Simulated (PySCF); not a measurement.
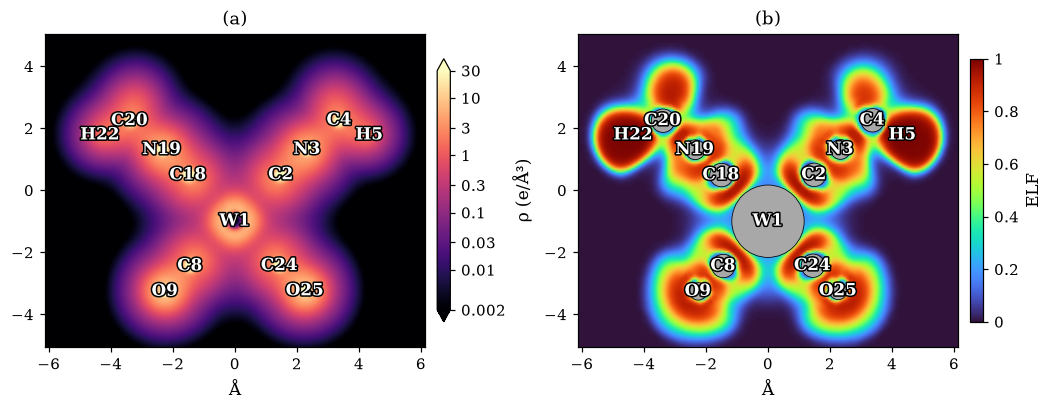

C9H9N3O3W (fac-W(CNMe)3(CO)3). (a) electron density; (b) ELF on the plane of atoms C2, W1 and C18. Grey discs cover the atomic cores in the ELF map.

Geometry: PBE0-D3(BJ)/def2-SVP; core potentials replace the inner electrons of W.

Level of theory: wB97X-D/def2-SVPD, SCF density, gas phase, scalar-relativistic core potentials on the heavy atoms (PySCF 2.14.0).

The calculation's input:

```
{"job": {"kind": "uv", "xc": "wB97X-D", "basis": "def2-SVPD", "ip": false, "nstates": 10}, "charge": 0, "multiplicity": 1}
W     -0.771136    -0.765980    -0.770521
C     -0.778634    -0.770809     1.341787
N     -0.799989    -0.792955     2.517583
C     -0.855712    -0.865793     3.914133
H     -0.621274    -1.885901     4.257360
H     -1.862454    -0.602277     4.275336
H     -0.131784    -0.171268     4.368923
C     -0.754683    -0.761968    -2.810780
O     -0.742840    -0.761145    -3.962871
C      1.341151    -0.768474    -0.766626
N      2.517006    -0.790158    -0.785638
C      3.912964    -0.862403    -0.857455
H      4.265296    -0.548419    -1.852704
H      4.255913    -1.893757    -0.678402
H      4.375842    -0.206981    -0.102935
C     -2.811401    -0.763009    -0.773154
O     -3.963654    -0.762216    -0.774115
C     -0.775161     1.346848    -0.771771
N     -0.798122     2.522719    -0.786645
C     -0.880345     3.918362    -0.854449
H     -1.907829     4.255009    -0.643885
H     -0.598412     4.273867    -1.858142
H     -0.205281     4.384170    -0.119391
C     -0.763610    -2.805748    -0.767195
O     -0.755830    -3.957975    -0.767854
```

Run with:

```sh
OMP_NUM_THREADS=2 python probes_run.py task.json out
```

> What does the map show?

- The section cuts through W, C, N, H and O sites.
- C–O (1.15 Å): ρ at the midpoint is about 3.8 e/Å³; the ELF peaks at about 0.85 between the atoms: a short, multiple covalent bond.
- C–N (1.18 Å): the density is about 3.2 e/Å³ at the midpoint; the ELF peaks at about 0.85 between the atoms: a multiple bond.
- C–W (2.04 Å): the density is about 0.77 e/Å³ at the midpoint; the ELF peaks at about 0.90 in the valence shell of C, 0.6 Å from its nucleus, and is about 0.20 at the midpoint.
- C–H (1.10 Å): ρ is about 2 e/Å³ halfway; the ELF climbs to about 1 towards the hydrogen, as it does in any bond to H: an ordinary covalent bond to hydrogen.
- C–W (2.11 Å): the density is about 0.66 e/Å³ at the midpoint; the ELF peaks at about 0.95 in the valence shell of C, 0.6 Å from its nucleus, and is about 0.20 at the midpoint.
- The ELF also peaks beside O9 and O25, away from the bonds: lone-pair regions.

The TDDFT wB97X-D/def2-SVPD run behind this (25 atoms in its input) took 3.9 min of wall time on 2 threads of Intel Xeon Platinum 8488C, with a peak memory of 3.7 GiB. The host was shared, so the time is rough.
